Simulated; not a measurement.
H5N2Si (SMILES [NH][SiH2]N) (doublet)

The calculation's input:

```
crystal:
  periodic: [false, false, false]
  atoms:
    - { symbol: "N", position_ang: [-1.2065, 0.0959, 0.4554] }
    - { symbol: Si, position_ang: [0.2721, 0.4857, -0.3066] }
    - { symbol: "N", position_ang: [0.8123, -1.0661, 0.0423] }
    - { symbol: H, position_ang: [-1.7605, 0.9927, 0.3539] }
    - { symbol: H, position_ang: [0.1436, 0.6515, -1.7822] }
    - { symbol: H, position_ang: [1.035, 1.5168, 0.4503] }
    - { symbol: H, position_ang: [0.6692, -1.1133, 1.0576] }
    - { symbol: H, position_ang: [0.127, -1.6204, -0.3264] }
magnetization:
  spin_polarized: true
  initial_magnetization: 1
basis:
  gaussian: { orbitals: "6-31G*" }
hamiltonian:
  xc: pbe0
relax:
  f_tol: 0.015
  max_steps: 40
output:
  orbitals: {}
```

Run with:

```sh
dft run input.yaml --threads 1 --pin off --max-ram 2048MiB --backend cpu --events-out ev --progress --plain --runs-dir out
```

The fields are those of the relaxed geometry.

All numbers below come from an electronic-structure code, UKS PBE0/6-31G*.

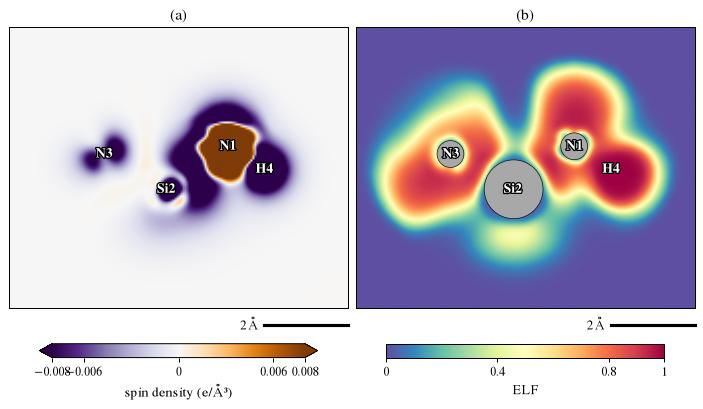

Figure 1. (a) spin density; (b) ELF on the plane of atoms N1, Si2 and N3. Grey discs cover the atomic cores in the ELF map.

> What do the fields say about this system?

Atoms in the plane: N, Si and H. Si–N (1.72 Å): the ELF peaks at about 0.90 between the atoms, as expected for a shared but strongly polarised pair. N–H (1.03 Å): the ELF climbs to about 1 towards the hydrogen, as it does in any bond to H: an ordinary covalent bond to hydrogen. Si–N (1.77 Å): the ELF peaks at about 0.95 between the atoms, as expected for a shared but strongly polarised pair. The ELF also peaks beside N3 and N1, away from the bonds: non-bonding electrons, paired or unpaired. The unpaired spin (1 electron) lies mostly on N1 (about 0.8) and Si2 (about 0.1), in electrons by Hirshfeld's partition.

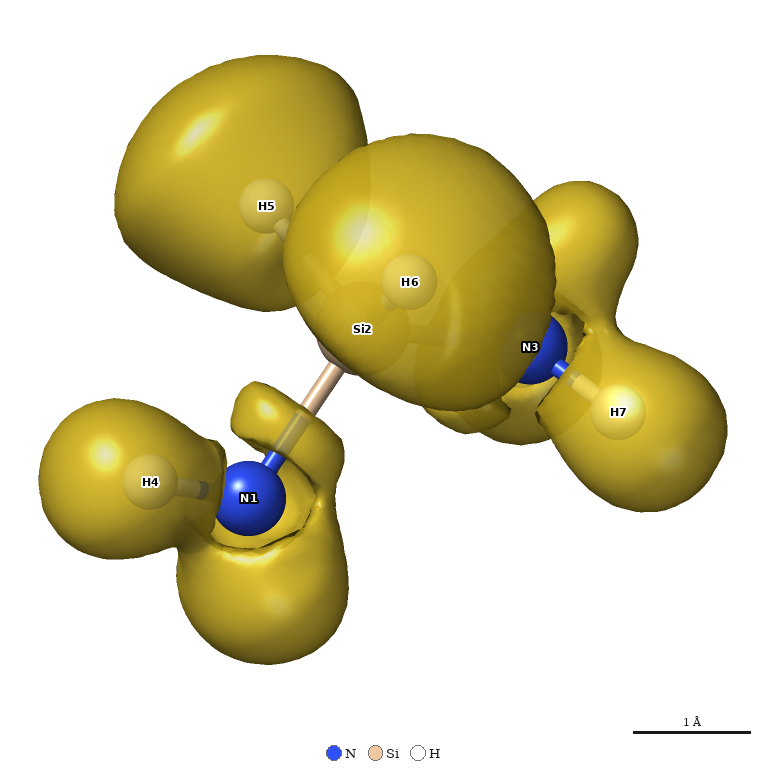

Figure 2. Isosurface of the ELF at 0.8 (yellow), seen at a tilt. Core shells and regions of very low density are left out.

> Where are the electrons localised?

The ELF exceeds this value in two regions around hydrogen nuclei and two joined regions spread over several atoms (H, N), in which their bonds and any lone pairs are merged. Along the contacts the grid gives the following. N–H (1.01 Å): the ELF climbs to about 1 towards the hydrogen (a covalent bond by its length).

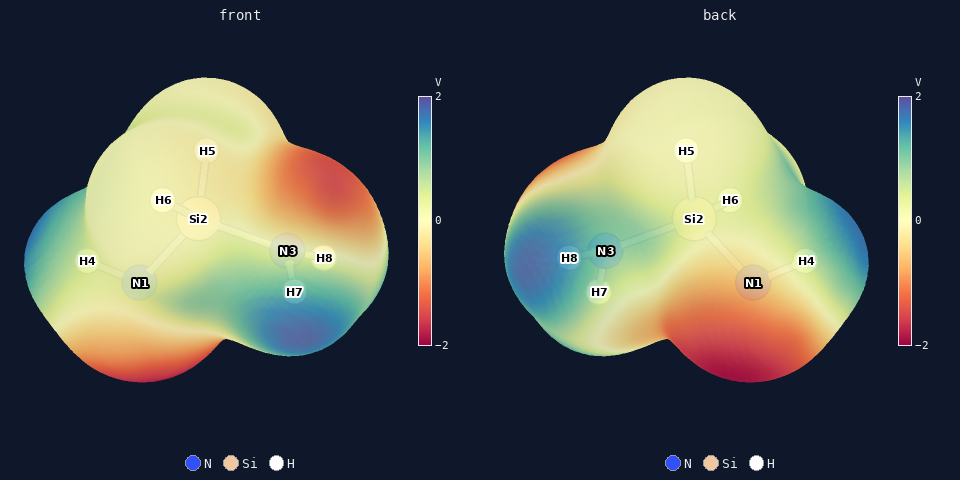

Figure 3. The electrostatic potential painted on the density surface at 0.002 e/bohr³, seen from the front and from behind; red is negative and blue positive.

> Describe the electrostatic potential map.

The most negative region (about −1.9 V) lies over N1, the most positive (about +1.8 V) over H7 and H8. N1 is a likely acceptor of a hydrogen bond.

Time and hardware: the PBE0/6-31G* relaxation behind this (8 atoms in its input) needed 24 s (wall time) on one thread (processor not recorded). The program was a development build.
